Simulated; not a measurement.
CH$_{5}$ClOSi: several calculations on one system

### Relaxation

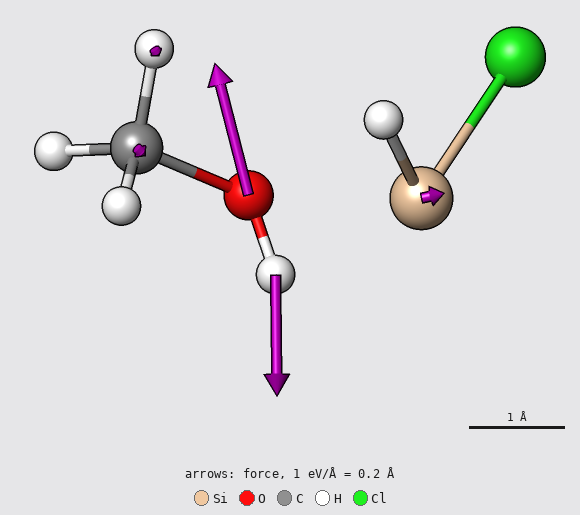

Starting geometry of CH$_{5}$ClOSi (started from a transition state, displaced along its imaginary mode) with the computed forces as purple arrows. A ball-and-stick model, seen from a free direction.

Method: RKS PBE0-D4/def2-TZVP.

Input file:
```yaml
crystal:
  periodic: [false, false, false]
  atoms:
    - {symbol: Si, position_ang: [-0.978770, 1.458671, 0.385489]}
    - {symbol: O, position_ang: [0.167929, 0.259678, -0.740713]}
    - {symbol: C, position_ang: [0.907981, -0.871727, -0.153715]}
    - {symbol: H, position_ang: [0.492569, 1.082099, -0.746843]}
    - {symbol: H, position_ang: [-0.915440, 0.584614, 1.617825]}
    - {symbol: Cl, position_ang: [-2.907071, 0.939021, -0.323390]}
    - {symbol: H, position_ang: [1.431254, -1.410397, -0.946804]}
    - {symbol: H, position_ang: [1.611821, -0.493231, 0.580592]}
    - {symbol: H, position_ang: [0.189827, -1.548829, 0.327459]}
basis:
  gaussian: {orbitals: def2-TZVP}
hamiltonian: {xc: pbe0, dispersion: d4}
relax: {f_tol: 0.005, max_steps: 200}
```

Launched with:
```bash
dft run in.yaml --threads 4 --pin off --events-out ev --progress --plain --max-ram 9574MiB
```

Question: Is this structure relaxed? If not, where do the atoms go?

Answer: It isn't relaxed: the largest force vector, on O2, is 7.23 eV/Å. The final displacements have little in common with the starting forces (cosine between the two patterns 0.06). After 15 accepted moves (18 points after the start) the energy has fallen by 0.827 eV. Largest force component: 6.5 eV/Å at the start, 0.0024 eV/Å at the end. The line search rejected the trial steps at points 6, 10, 17 of the run, counted from 0. The atom that moves furthest after the best rigid fit is Cl6 (0.88 Å). Largest moves by element: Cl 0.88 Å, H 0.55 Å, O 0.29 Å, C 0.21 Å, Si 0.18 Å. Among the contacts that change: Si1–H4 1.894 → 2.507 Å, O2–H4 0.884 → 0.963 Å, O2–C3 1.474 → 1.438 Å, Si1–H5 1.512 → 1.529 Å. Bond angles that change, for instance: C3–O2–H4 122.2° → 111.8°, H5–Si1–Cl6 99.7° → 94.7°, O2–C3–H9 108.6° → 105.6°. Among other motions, groups turn about O2–C3 by about 40°. Cost: 33 s on 4 threads of Arm Neoverse V2, with other jobs on the host.

### Relaxation

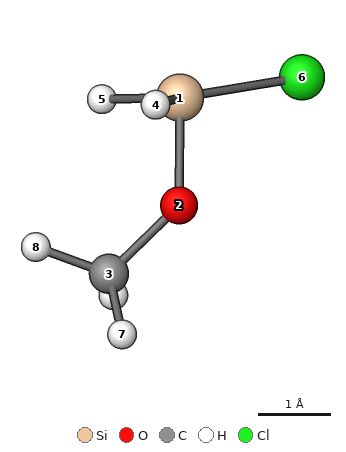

Starting structure of CH5ClOSi (started from a transition state, displaced along its imaginary mode). Style: ball-and-stick. Shown from a free direction.

Computed with RKS PBE0-D4/def2-TZVP.

Input
```yaml
crystal:
  periodic: [false, false, false]
  atoms:
    - {symbol: Si, position_ang: [-0.849313, 1.139743, 0.139856]}
    - {symbol: O, position_ang: [0.057021, 0.052489, -0.722495]}
    - {symbol: C, position_ang: [0.851045, -0.921902, -0.144445]}
    - {symbol: H, position_ang: [0.399187, 1.648208, -0.571341]}
    - {symbol: H, position_ang: [-0.801678, 0.671735, 1.591192]}
    - {symbol: Cl, position_ang: [-2.835743, 0.967801, -0.318049]}
    - {symbol: H, position_ang: [1.407155, -1.422097, -0.935769]}
    - {symbol: H, position_ang: [1.572142, -0.516559, 0.581786]}
    - {symbol: H, position_ang: [0.200284, -1.619518, 0.379166]}
basis:
  gaussian: {orbitals: def2-TZVP}
hamiltonian: {xc: pbe0, dispersion: d4}
relax: {f_tol: 0.005, max_steps: 200}
```

Command:
```bash
dft run in.yaml --threads 4 --pin off --events-out ev --progress --plain --max-ram 9574MiB
```

> Predict the outcome.

H4 moves most after the best rigid fit: 1.21 Å. Largest moves by element: H 1.21 Å, Cl 0.71 Å, O 0.49 Å, Si 0.29 Å, C 0.22 Å. Near-neighbour distances that change, for instance: Si1–H4 1.524 → 1.474 Å, Si1–H5 1.526 → 1.483 Å, Si1–O2 1.657 → 1.626 Å, O2–C3 1.383 → 1.413 Å. Bond angles that change, for instance: O2–Si1–H4 61.8° → 106.8°, H4–Si1–Cl6 136.0° → 108.7°, H4–Si1–H5 121.4° → 113.2°. Among other motions, groups turn about Si1–O2 by about 65°. The energy falls by 54.8 kcal/mol in 31 accepted moves (38 points after the start). Largest force component: 2.9 eV/Å at the start, 0.0014 eV/Å at the end. The line search rejected the trial steps at points 5, 10, 16, 21, 26, 29, 37 of the run, counted from 0. The run took 64 s on 4 threads of Arm Neoverse V2, with other jobs on the host.

Step by step:

```tsv
step	E − E(0), kcal/mol	largest force component, eV/Å	note
0	0.00	2.9287	
1	-20.10	2.1900	
2	-36.49	1.3042	
3	-48.44	0.7073	
4	-51.65	0.8343	
5	-51.30	0.3576	rejected
6	-52.08	0.0672	
7	-52.18	0.0549	
8	-52.22	0.0680	
9	-52.31	0.0486	
10	-51.96	0.4407	rejected
11	-52.47	0.0813	
13	-52.77	0.4817	
14	-53.73	0.1518	
16	-53.57	0.8236	rejected
17	-54.19	0.2009	
19	-54.35	0.0705	
20	-54.46	0.0522	
22	-54.55	0.0225	
23	-54.60	0.1647	
25	-54.68	0.0836	
26	-54.39	0.3176	rejected
28	-54.76	0.0877	
29	-54.72	0.2399	rejected
31	-54.79	0.1036	
32	-54.80	0.0386	
34	-54.80	0.0140	
35	-54.81	0.0057	
37	-54.81	0.0142	rejected
38	-54.81	0.0014
```

The structure at the end:

```xyz
9

Si   -0.5707    1.1836    0.0630
O     0.5178    0.1736   -0.5988
C     0.7788   -1.1344   -0.1338
H    -0.5114    2.4381   -0.7091
H    -0.3139    1.3762    1.5104
Cl   -2.4733    0.4133   -0.0764
H     1.6575   -1.5097   -0.6591
H     0.9823   -1.1437    0.9427
H    -0.0668   -1.7971   -0.3391
```

The end point in the same view:

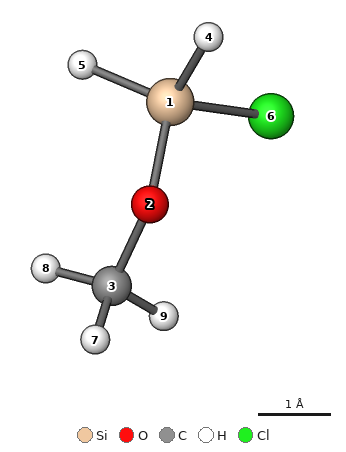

### Reaction

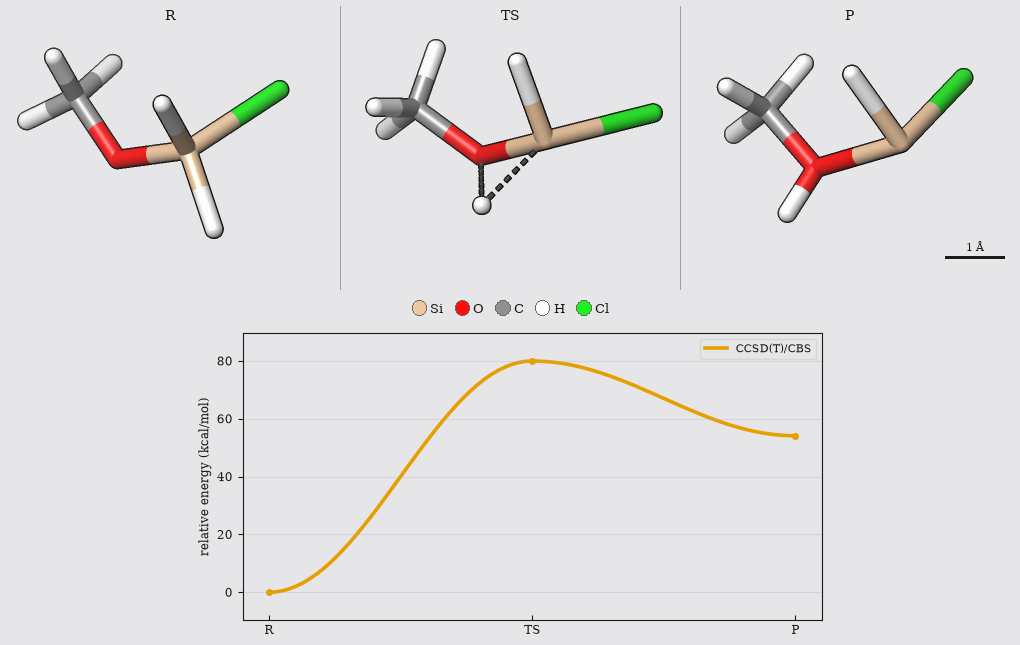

A reaction step of CH₅ClOSi, with its energy diagram. The picture is a stick view, seen at a tilt. Dashed sticks mark bonds that form or break.

Stationary points at PBE0-D4/def2-TZVP, single-point energies with CCSD(T)/CBS (def2-TZVPP where no basis is named). The energies are electronic, without zero-point or thermal terms, and both ends are the minima reached downhill from the saddle, with any fragments still in contact. CCSD(T)/CBS stands for a frozen-core estimate: MP2 correlation extrapolated from def2-TZVPP and def2-QZVPP, CCSD(T) minus MP2 from the smaller set.

Question: What happens, and what does it cost?

Answer: From R over the saddle to P, a bond forms: H–O (2.49 → 1.26 → 0.96 Å). A bond breaks: H–Si (1.47 → 1.64 → 2.51 Å). Bonds that stay but change much: O–Si (1.63 → 1.83 → 2.00 Å). The saddle has one imaginary mode, 1518i cm⁻¹. With CCSD(T)/CBS the barrier is 80.0 kcal/mol from R and 25.8 kcal/mol from P, and P lies 54.1 kcal/mol above R.

### Path

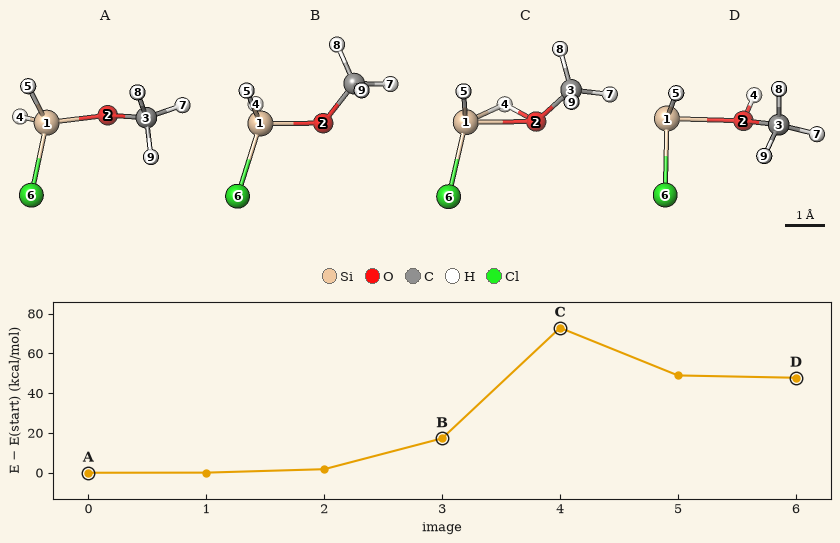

NEB run on CH$_{5}$ClOSi. Images are numbered from 0 (start) to 6 (end). Frames A to D are images 0, 3, 4, 6. A ball-and-stick model, seen at a tilt.

Computed with an electronic-structure code, RKS PBE0-D4/def2-SVP. Set-up: 5 movable images; climbing image.

> What happens along the path, and what is the barrier?

The energy climbs by 72.9 kcal/mol to image 4 and then falls by 25.1 kcal/mol, so the end point sits at +47.8 kcal/mol. A hydrogen atom shifts from one atom to another. Breaking: Si1–H4 (1.47 → 1.64 at the top → 2.51 Å). Forming: O2–H4 (2.49 → 1.28 at the top → 0.96 Å). The band converged in 12 iterations. The largest component of the band force went from 4.8 to 0.049 eV/Å. The climbing image converged on the top of the path. The largest force component is 0.64 eV/Å at the start and 0.42 eV/Å at the end; unless such forces sit on atoms held in place, that end is no minimum, and the barrier measured from it can be far off.
